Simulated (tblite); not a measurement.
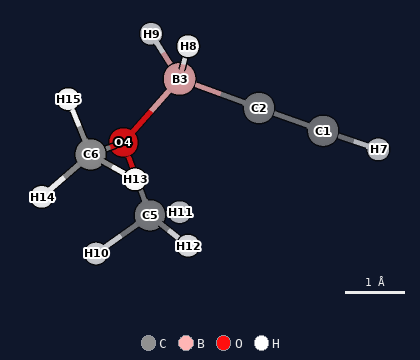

The starting structure (ball-and-stick view, seen at a tilt; atoms are numbered from 1 in the order of the input).

# Geometry relaxation of C$_{4}$H$_{9}$BO (part 1 of 3)

System: C$_{4}$H$_{9}$BO.
Method: GFN2-xTB geometry optimisation, gas phase (tblite 0.8.0).

It belongs to a series of runs on one base structure; here: H on B replaced by ethynyl.

## Input
```
{"job": {"kind": "relax", "xc": "GFN2-xTB", "basis": "xTB"}, "charge": 0, "multiplicity": 1}
C      2.776300    -0.584000    -0.013600
C      1.798900     0.141200    -0.207000
B      0.593600     1.052800    -0.453900
O     -0.614700     0.286000    -0.671100
C     -0.446600    -1.098900    -0.700000
C     -1.671300     0.548300     0.185200
H      3.623300    -1.192000     0.148500
H      0.466300     1.813400     0.462700
H      0.760600     1.675900    -1.482200
H     -1.420500    -1.508100    -1.089300
H      0.400700    -1.415800    -1.317000
H     -0.364900    -1.542000     0.318500
H     -1.464700     0.164300     1.232400
H     -2.562000     0.029900    -0.227100
H     -1.879600     1.637200     0.286500
```

The first line tells a small driver script what to run in tblite; the rest is the geometry in Å.

Run on 1 CPU thread, shared host.

Launched with:
```bash
OMP_NUM_THREADS=1 python <driver script> task.json out
```

## What the program printed
```
step      E/eV     max force
  0    -499.01259    3.909
  1    -499.00378   10.183
  2    -499.38689    1.046
  3    -499.42930    0.722
  4    -499.51382    0.487
  5    -499.54144    0.385
  6    -499.55937    0.308
  7    -499.57321    0.262
  8    -499.58479    0.249
  9    -499.59053    0.177
 10    -499.59270    0.086
 11    -499.59369    0.087
 12    -499.59458    0.085
 13    -499.59550    0.098
 14    -499.59643    0.099
 15    -499.59735    0.088
 16    -499.59821    0.071
 17    -499.59888    0.057
 18    -499.59932    0.048
 19    -499.59967    0.050
 20    -499.60006    0.047
 21    -499.60043    0.041
 22    -499.60068    0.030
 23    -499.60081    0.026
 24    -499.60092    0.025
 25    -499.60105    0.037
 26    -499.60121    0.042
 27    -499.60138    0.031
 28    -499.60159    0.035
 29    -499.60189    0.042
 30    -499.60232    0.057
 31    -499.60280    0.062
 32    -499.60319    0.054
 33    -499.60345    0.051
 34    -499.60368    0.043
 35    -499.60394    0.044
 36    -499.60415    0.035
 37    -499.60429    0.028
 38    -499.60439    0.021
 39    -499.60446    0.025
 40    -499.60452    0.018
 41    -499.60455    0.011
 42    -499.60456    0.011
 43    -499.60458    0.014
 44    -499.60462    0.022
 45    -499.60468    0.028
 46    -499.60477    0.026
 47    -499.60487    0.026
 48    -499.60498    0.033
 49    -499.60511    0.037
 50    -499.60529    0.042
 51    -499.60555    0.057
 52    -499.60586    0.061
 53    -499.60614    0.047
 54    -499.60638    0.040
 55    -499.60656    0.032
 56    -499.60672    0.031
 57    -499.60686    0.030
 58    -499.60706    0.043
 59    -499.60735    0.065
 60    -499.60780    0.092
 61    -499.60865    0.103
 62    -499.61009    0.128
 63    -499.61111    0.128
 64    -499.61189    0.135
 65    -499.61338    0.102
 66    -499.61434    0.084
 67    -499.61574    0.101
 68    -499.61638    0.108
 69    -499.61759    0.093
 70    -499.61937    0.133
 71    -499.62252    0.185
 72    -499.62786    0.239
 73    -499.63228    0.251
 74    -499.62612    0.684
 75    -499.64651    0.209
 76    -499.65018    0.189
 77    -499.65481    0.182
 78    -499.65968    0.288
 79    -499.66437    0.339
 80    -499.66940    0.216
 81    -499.67235    0.230
 82    -499.67636    0.120
 83    -499.67942    0.185
 84    -499.68317    0.250
 85    -499.68773    0.230
 86    -499.69177    0.142
 87    -499.69528    0.173
 88    -499.69928    0.263
 89    -499.70329    0.161
 90    -499.70629    0.316
 91    -499.70889    0.134
 92    -499.71191    0.210
 93    -499.71430    0.207
 94    -499.71751    0.400
 95    -499.71988    0.131
 96    -499.72169    0.138
 97    -499.72263    0.066
 98    -499.72316    0.050
 99    -499.72365    0.065
100    -499.72399    0.050
101    -499.72423    0.046
102    -499.72441    0.054
103    -499.72455    0.028
104    -499.72466    0.029
105    -499.72478    0.031
106    -499.72491    0.031
107    -499.72505    0.034
108    -499.72518    0.031
109    -499.72533    0.029
110    -499.72553    0.032
111    -499.72582    0.046
112    -499.72616    0.053
113    -499.72649    0.047
114    -499.72677    0.045
115    -499.72701    0.039
116    -499.72722    0.035
117    -499.72740    0.029
118    -499.72752    0.024
119    -499.72759    0.019
120    -499.72764    0.017
121    -499.72768    0.013
122    -499.72772    0.021
123    -499.72776    0.022
124    -499.72783    0.025
125    -499.72791    0.032
126    -499.72801    0.029
127    -499.72807    0.015
128    -499.72810    0.012
129    -499.72811    0.009
```

## Trajectory as extended XYZ (Å, eV, eV/Å), 32 of the 130 frames kept, from step=0 to step=129
```
15
Properties=species:S:1:pos:R:3:forces:R:3 step=0 energy=-499.01259
C     2.7763   -0.5840   -0.0136   -2.2880   1.7320  -0.4470
C     1.7989    0.1412   -0.2070    3.1630  -2.1900   0.6940
B     0.5936    1.0528   -0.4539    2.1110   2.1570  -0.1010
O    -0.6147    0.2860   -0.6711   -1.5460  -1.2000  -0.2220
C    -0.4466   -1.0989   -0.7000   -1.2150  -1.5530  -0.1350
C    -1.6713    0.5483    0.1852   -1.1860   0.3770   1.2480
H     3.6233   -1.1920    0.1485   -0.1020   0.0790  -0.0170
H     0.4663    1.8134    0.4627   -0.0620   0.0590   0.1570
H     0.7606    1.6759   -1.4822    0.0470   0.0260   0.0250
H    -1.4205   -1.5081   -1.0893    0.7980  -0.0580  -0.1200
H     0.4007   -1.4158   -1.3170   -0.2910   0.3100   0.1510
H    -0.3649   -1.5420    0.3185    0.3870   0.3260  -0.3940
H    -1.4647    0.1643    1.2324   -0.2110   0.2830  -0.8890
H    -2.5620    0.0299   -0.2271    0.1170   0.3510   0.3960
H    -1.8796    1.6372    0.2865    0.2790  -0.6990  -0.3470
15
Properties=species:S:1:pos:R:3:forces:R:3 step=4 energy=-499.51382
C     2.7832   -0.5835   -0.0116    0.4140  -0.2420   0.0860
C     1.8456    0.1387   -0.1963    0.1010   0.2880  -0.0210
B     0.7137    1.1390   -0.4531   -0.2510   0.1910   0.0390
O    -0.6730    0.2469   -0.6746    0.0740  -0.1430  -0.0540
C    -0.4912   -1.1543   -0.7022   -0.3870   0.0220  -0.1040
C    -1.7195    0.5430    0.2128    0.0170   0.2610   0.0710
H     3.6228   -1.1963    0.1498   -0.0110  -0.0800   0.0210
H     0.4666    1.8317    0.4856    0.1520   0.0670  -0.0450
H     0.7745    1.6949   -1.5010    0.1620   0.1130   0.0110
H    -1.4170   -1.5667   -1.1275    0.2420  -0.2950   0.0310
H     0.3723   -1.3937   -1.3094    0.0240   0.0250  -0.1570
H    -0.3324   -1.5390    0.3097    0.0240  -0.1230  -0.0330
H    -1.4821    0.1736    1.2152   -0.1470   0.0090   0.0860
H    -2.6021    0.0507   -0.1856   -0.4380   0.0180   0.1980
H    -1.8658    1.6229    0.2606    0.0250  -0.1100  -0.1260
15
Properties=species:S:1:pos:R:3:forces:R:3 step=8 energy=-499.58479
C     2.8115   -0.5866   -0.0049   -0.1380   0.2050  -0.0310
C     1.9013    0.1804   -0.1927    0.1120  -0.0510   0.0040
B     0.7479    1.1804   -0.4491    0.0510  -0.2410  -0.0180
O    -0.7072    0.2204   -0.6773   -0.1060   0.0270   0.0120
C    -0.5193   -1.1771   -0.7134    0.2360  -0.0150  -0.0120
C    -1.7482    0.5444    0.2179   -0.0680  -0.0660   0.0110
H     3.6348   -1.2251    0.1573   -0.0790   0.0090   0.0020
H     0.4927    1.8589    0.4918    0.0360   0.0240  -0.0680
H     0.8092    1.7264   -1.5047   -0.0010  -0.0040   0.1330
H    -1.4017   -1.6563   -1.1473   -0.0190  -0.0150   0.0810
H     0.3513   -1.3771   -1.3298    0.0490  -0.0070  -0.1080
H    -0.3202   -1.5631    0.2930   -0.0740  -0.1040  -0.0570
H    -1.5167    0.1832    1.2268   -0.0450   0.0870   0.0230
H    -2.6816    0.0761   -0.1229    0.0690   0.0750   0.0330
H    -1.8584    1.6231    0.2278   -0.0240   0.0760  -0.0030
15
Properties=species:S:1:pos:R:3:forces:R:3 step=12 energy=-499.59458
C     2.8146   -0.5764   -0.0046    0.0550  -0.0230   0.0130
C     1.9041    0.1845   -0.1947   -0.0640  -0.0140  -0.0070
B     0.7427    1.1625   -0.4487   -0.0370   0.0600   0.0080
O    -0.7111    0.2189   -0.6757    0.0320  -0.0400   0.0350
C    -0.5073   -1.1792   -0.7177   -0.0440  -0.0230  -0.0060
C    -1.7517    0.5465    0.2204    0.0140   0.0300   0.0040
H     3.6264   -1.2255    0.1584    0.0160  -0.0110   0.0140
H     0.4996    1.8597    0.4816   -0.0070  -0.0180   0.0110
H     0.8110    1.7263   -1.4901   -0.0190  -0.0130  -0.0190
H    -1.3968   -1.6614   -1.1375    0.0160   0.0040  -0.0140
H     0.3581   -1.3763   -1.3453   -0.0140   0.0280  -0.0100
H    -0.3242   -1.5780    0.2858    0.0700  -0.0380  -0.0300
H    -1.5245    0.1949    1.2328   -0.0120   0.0540   0.0240
H    -2.6845    0.0836   -0.1174   -0.0100   0.0090  -0.0070
H    -1.8608    1.6281    0.2252    0.0030  -0.0040  -0.0150
15
Properties=species:S:1:pos:R:3:forces:R:3 step=17 energy=-499.59888
C     2.8224   -0.5676   -0.0020   -0.0540  -0.0180   0.0000
C     1.8964    0.1751   -0.1954    0.0480   0.0100   0.0150
B     0.7390    1.1625   -0.4466    0.0100  -0.0530   0.0040
O    -0.7097    0.2089   -0.6613   -0.0030   0.0420  -0.0030
C    -0.5058   -1.1887   -0.7207    0.0180   0.0260   0.0030
C    -1.7538    0.5525    0.2247   -0.0080   0.0000   0.0130
H     3.6258   -1.2279    0.1650    0.0030   0.0340   0.0030
H     0.5000    1.8579    0.4850   -0.0040  -0.0070   0.0130
H     0.8037    1.7229   -1.4906   -0.0250  -0.0210   0.0000
H    -1.3946   -1.6699   -1.1403   -0.0120   0.0070   0.0030
H     0.3541   -1.3645   -1.3622   -0.0140  -0.0030  -0.0310
H    -0.2978   -1.6065    0.2696    0.0120  -0.0030   0.0020
H    -1.5361    0.2252    1.2470   -0.0030  -0.0090   0.0070
H    -2.6890    0.0938   -0.1130    0.0120  -0.0220   0.0110
H    -1.8591    1.6343    0.2131    0.0190   0.0170  -0.0410
15
Properties=species:S:1:pos:R:3:forces:R:3 step=21 energy=-499.60043
C     2.8167   -0.5731    0.0001    0.0090  -0.0150   0.0100
C     1.8959    0.1748   -0.1935   -0.0100   0.0110   0.0010
B     0.7317    1.1532   -0.4449    0.0080   0.0380   0.0110
O    -0.7058    0.2120   -0.6555    0.0020  -0.0410   0.0030
C    -0.5025   -1.1855   -0.7214   -0.0100  -0.0190  -0.0160
C    -1.7523    0.5563    0.2275    0.0110  -0.0020  -0.0170
H     3.6285   -1.2212    0.1682    0.0190  -0.0040   0.0080
H     0.4983    1.8525    0.4879    0.0050  -0.0130  -0.0110
H     0.7935    1.7140   -1.4904   -0.0060  -0.0140   0.0160
H    -1.3951   -1.6636   -1.1377   -0.0110   0.0100   0.0150
H     0.3497   -1.3613   -1.3734   -0.0090   0.0140  -0.0180
H    -0.2860   -1.6134    0.2635    0.0040   0.0360  -0.0120
H    -1.5385    0.2338    1.2525    0.0050   0.0150  -0.0090
H    -2.6830    0.0906   -0.1126   -0.0070  -0.0010   0.0180
H    -1.8554    1.6388    0.2021   -0.0110  -0.0130   0.0010
15
Properties=species:S:1:pos:R:3:forces:R:3 step=25 energy=-499.60105
C     2.8164   -0.5760    0.0031    0.0100   0.0120   0.0060
C     1.8989    0.1763   -0.1915    0.0050  -0.0150   0.0060
B     0.7345    1.1546   -0.4423    0.0010  -0.0240  -0.0010
O    -0.7068    0.2078   -0.6537   -0.0030   0.0300  -0.0220
C    -0.5032   -1.1884   -0.7248    0.0000   0.0140  -0.0020
C    -1.7529    0.5566    0.2272   -0.0050  -0.0040   0.0040
H     3.6323   -1.2198    0.1716   -0.0060   0.0010   0.0040
H     0.4992    1.8510    0.4897   -0.0020   0.0090   0.0100
H     0.7896    1.7104   -1.4891    0.0070   0.0090  -0.0030
H    -1.3983   -1.6657   -1.1354   -0.0140  -0.0060   0.0130
H     0.3448   -1.3567   -1.3840   -0.0070  -0.0110  -0.0160
H    -0.2777   -1.6139    0.2581    0.0070  -0.0040   0.0040
H    -1.5403    0.2424    1.2546    0.0200   0.0030   0.0020
H    -2.6858    0.0907   -0.1060    0.0000  -0.0120  -0.0040
H    -1.8554    1.6387    0.1948   -0.0110  -0.0030  -0.0010
15
Properties=species:S:1:pos:R:3:forces:R:3 step=29 energy=-499.60189
C     2.8195   -0.5767    0.0104    0.0060   0.0100   0.0010
C     1.8992    0.1712   -0.1868   -0.0280   0.0040  -0.0010
B     0.7326    1.1488   -0.4389    0.0090   0.0290  -0.0040
O    -0.7071    0.2114   -0.6598   -0.0140  -0.0160   0.0200
C    -0.5039   -1.1854   -0.7306   -0.0190   0.0050   0.0080
C    -1.7513    0.5554    0.2254   -0.0060   0.0250   0.0030
H     3.6376   -1.2177    0.1783   -0.0040  -0.0010   0.0080
H     0.4989    1.8492    0.4938    0.0040  -0.0290  -0.0270
H     0.7867    1.7064   -1.4865    0.0330   0.0050   0.0200
H    -1.4088   -1.6619   -1.1224    0.0230  -0.0050  -0.0040
H     0.3343   -1.3562   -1.4033   -0.0400  -0.0110   0.0090
H    -0.2662   -1.6079    0.2515    0.0230   0.0030  -0.0220
H    -1.5298    0.2529    1.2545    0.0120  -0.0240  -0.0110
H    -2.6831    0.0826   -0.1016    0.0120  -0.0210   0.0110
H    -1.8628    1.6359    0.1885   -0.0110   0.0290  -0.0100
15
Properties=species:S:1:pos:R:3:forces:R:3 step=33 energy=-499.60345
C     2.8280   -0.5723    0.0242   -0.0300  -0.0070  -0.0080
C     1.8980    0.1626   -0.1780   -0.0020   0.0030  -0.0070
B     0.7371    1.1455   -0.4344   -0.0140  -0.0120  -0.0140
O    -0.7147    0.2143   -0.6673    0.0170  -0.0070  -0.0020
C    -0.5109   -1.1818   -0.7398    0.0090  -0.0160   0.0020
C    -1.7535    0.5587    0.2249    0.0170  -0.0090  -0.0060
H     3.6447   -1.2153    0.1937   -0.0100   0.0180   0.0090
H     0.5002    1.8420    0.4974   -0.0100  -0.0040   0.0110
H     0.7943    1.7048   -1.4786    0.0460   0.0160  -0.0150
H    -1.4233   -1.6657   -1.1018   -0.0150   0.0030   0.0030
H     0.3027   -1.3562   -1.4398    0.0000   0.0130  -0.0110
H    -0.2355   -1.6016    0.2327    0.0040   0.0020   0.0090
H    -1.5109    0.2697    1.2532   -0.0220   0.0060  -0.0040
H    -2.6810    0.0653   -0.0853    0.0150   0.0080   0.0240
H    -1.8795    1.6380    0.1715   -0.0070  -0.0140   0.0100
15
Properties=species:S:1:pos:R:3:forces:R:3 step=37 energy=-499.60429
C     2.8260   -0.5727    0.0306   -0.0100  -0.0140   0.0000
C     1.8939    0.1582   -0.1750   -0.0060  -0.0010  -0.0060
B     0.7345    1.1410   -0.4349    0.0090   0.0160  -0.0040
O    -0.7145    0.2151   -0.6714   -0.0100   0.0110  -0.0070
C    -0.5129   -1.1817   -0.7451    0.0010   0.0150  -0.0060
C    -1.7503    0.5596    0.2237   -0.0080  -0.0080   0.0130
H     3.6466   -1.2089    0.2051   -0.0030   0.0040   0.0080
H     0.4980    1.8349    0.5002   -0.0120  -0.0020  -0.0090
H     0.8086    1.7059   -1.4761    0.0080   0.0030   0.0000
H    -1.4339   -1.6645   -1.0876    0.0060   0.0010   0.0120
H     0.2844   -1.3540   -1.4639    0.0110  -0.0070  -0.0030
H    -0.2161   -1.5979    0.2228    0.0000  -0.0080  -0.0060
H    -1.5034    0.2808    1.2528    0.0140   0.0050   0.0240
H    -2.6752    0.0554   -0.0725   -0.0170  -0.0070  -0.0160
H    -1.8901    1.6367    0.1636    0.0170  -0.0070   0.0010
15
Properties=species:S:1:pos:R:3:forces:R:3 step=42 energy=-499.60456
C     2.8229   -0.5751    0.0315   -0.0030  -0.0010   0.0030
C     1.8923    0.1574   -0.1755    0.0010   0.0000   0.0020
B     0.7359    1.1429   -0.4363   -0.0030  -0.0050  -0.0020
O    -0.7164    0.2158   -0.6729    0.0060   0.0020  -0.0020
C    -0.5128   -1.1806   -0.7469    0.0010  -0.0010  -0.0020
C    -1.7508    0.5581    0.2254    0.0040   0.0010   0.0000
H     3.6457   -1.2074    0.2091   -0.0080  -0.0050   0.0040
H     0.4952    1.8342    0.4991   -0.0030   0.0090  -0.0060
H     0.8147    1.7082   -1.4766   -0.0070   0.0020  -0.0020
H    -1.4350   -1.6646   -1.0835    0.0010  -0.0030  -0.0030
H     0.2821   -1.3543   -1.4683    0.0010   0.0030  -0.0020
H    -0.2124   -1.5973    0.2197    0.0060   0.0010   0.0000
H    -1.5002    0.2827    1.2552    0.0020  -0.0050  -0.0040
H    -2.6759    0.0529   -0.0708    0.0030   0.0010   0.0070
H    -1.8897    1.6350    0.1634    0.0010   0.0010   0.0060
15
Properties=species:S:1:pos:R:3:forces:R:3 step=46 energy=-499.60477
C     2.8183   -0.5786    0.0376    0.0010   0.0040   0.0060
C     1.8900    0.1558   -0.1731   -0.0070   0.0140   0.0030
B     0.7343    1.1423   -0.4379   -0.0010   0.0140  -0.0030
O    -0.7169    0.2161   -0.6746    0.0020   0.0150  -0.0200
C    -0.5117   -1.1799   -0.7516   -0.0060   0.0090   0.0020
C    -1.7485    0.5578    0.2270    0.0080   0.0010   0.0060
H     3.6410   -1.2102    0.2196   -0.0180  -0.0030   0.0000
H     0.4903    1.8382    0.4939    0.0110  -0.0100  -0.0020
H     0.8146    1.7098   -1.4775   -0.0010  -0.0190  -0.0030
H    -1.4366   -1.6659   -1.0775    0.0000  -0.0030  -0.0070
H     0.2757   -1.3516   -1.4812    0.0060   0.0020  -0.0150
H    -0.1987   -1.5952    0.2106    0.0060  -0.0120   0.0220
H    -1.4924    0.2858    1.2557    0.0060  -0.0090   0.0150
H    -2.6736    0.0493   -0.0623   -0.0050  -0.0010  -0.0050
H    -1.8901    1.6344    0.1637   -0.0010  -0.0030   0.0010
15
Properties=species:S:1:pos:R:3:forces:R:3 step=50 energy=-499.60529
C     2.8025   -0.5841    0.0446   -0.0120   0.0270   0.0060
C     1.8841    0.1614   -0.1716    0.0080   0.0070   0.0040
B     0.7313    1.1488   -0.4463    0.0020  -0.0050  -0.0020
O    -0.7169    0.2193   -0.6807   -0.0160  -0.0240   0.0300
C    -0.5067   -1.1768   -0.7549    0.0180  -0.0120  -0.0050
C    -1.7415    0.5542    0.2321   -0.0130  -0.0110   0.0020
H     3.6185   -1.2222    0.2334   -0.0120  -0.0060   0.0000
H     0.4822    1.8508    0.4781    0.0180   0.0000   0.0270
H     0.8129    1.7116   -1.4869    0.0100  -0.0180  -0.0350
H    -1.4301   -1.6677   -1.0793    0.0080   0.0110   0.0050
H     0.2803   -1.3481   -1.4864   -0.0120   0.0100   0.0050
H    -0.1896   -1.5908    0.2086   -0.0130   0.0200  -0.0290
H    -1.4786    0.2712    1.2571    0.0060   0.0030  -0.0110
H    -2.6697    0.0493   -0.0554    0.0080   0.0020   0.0000
H    -1.8832    1.6312    0.1799    0.0000  -0.0030   0.0030
15
Properties=species:S:1:pos:R:3:forces:R:3 step=54 energy=-499.60638
C     2.7725   -0.5888    0.0737    0.0090  -0.0010   0.0080
C     1.8722    0.1726   -0.1611    0.0010  -0.0040  -0.0110
B     0.7262    1.1594   -0.4611    0.0060  -0.0010   0.0000
O    -0.7225    0.2210   -0.6890    0.0300   0.0260   0.0080
C    -0.4973   -1.1725   -0.7723   -0.0230   0.0200  -0.0100
C    -1.7299    0.5468    0.2455   -0.0010  -0.0030  -0.0010
H     3.5706   -1.2450    0.2763   -0.0020   0.0100   0.0050
H     0.4728    1.8705    0.4564    0.0120   0.0100  -0.0210
H     0.8145    1.7031   -1.5124    0.0040  -0.0200   0.0040
H    -1.4251   -1.6729   -1.0669   -0.0030  -0.0020   0.0050
H     0.2648   -1.3319   -1.5319    0.0010   0.0040   0.0180
H    -0.1440   -1.5801    0.1803   -0.0040  -0.0070  -0.0260
H    -1.4405    0.2624    1.2625   -0.0180   0.0030   0.0010
H    -2.6610    0.0399   -0.0253   -0.0110  -0.0230   0.0060
H    -1.8778    1.6235    0.1977    0.0000  -0.0120   0.0140
15
Properties=species:S:1:pos:R:3:forces:R:3 step=58 energy=-499.60706
C     2.7494   -0.5926    0.1001   -0.0030  -0.0010  -0.0010
C     1.8621    0.1774   -0.1544    0.0160  -0.0140   0.0090
B     0.7221    1.1645   -0.4729    0.0100  -0.0040  -0.0070
O    -0.7224    0.2282   -0.6936   -0.0390  -0.0190   0.0020
C    -0.4931   -1.1635   -0.7893    0.0170  -0.0170   0.0060
C    -1.7202    0.5402    0.2559   -0.0050  -0.0020   0.0150
H     3.5343   -1.2597    0.3150    0.0250   0.0030   0.0130
H     0.4675    1.8886    0.4330    0.0100   0.0260  -0.0130
H     0.8176    1.6914   -1.5308    0.0080   0.0000  -0.0180
H    -1.4247   -1.6738   -1.0526   -0.0090   0.0270  -0.0220
H     0.2488   -1.3179   -1.5694   -0.0100   0.0130  -0.0120
H    -0.1051   -1.5724    0.1486   -0.0100  -0.0050   0.0090
H    -1.4123    0.2582    1.2676   -0.0130  -0.0130   0.0160
H    -2.6519    0.0240    0.0009    0.0260   0.0000  -0.0050
H    -1.8766    1.6154    0.2143   -0.0230   0.0060   0.0070
```

The GFN2-xTB geometry optimisation behind this (15 atoms in its input) took 0.94 s of wall time on one thread of Arm Neoverse N1, with a peak memory of 0.18 GiB. The machine was shared with other jobs.
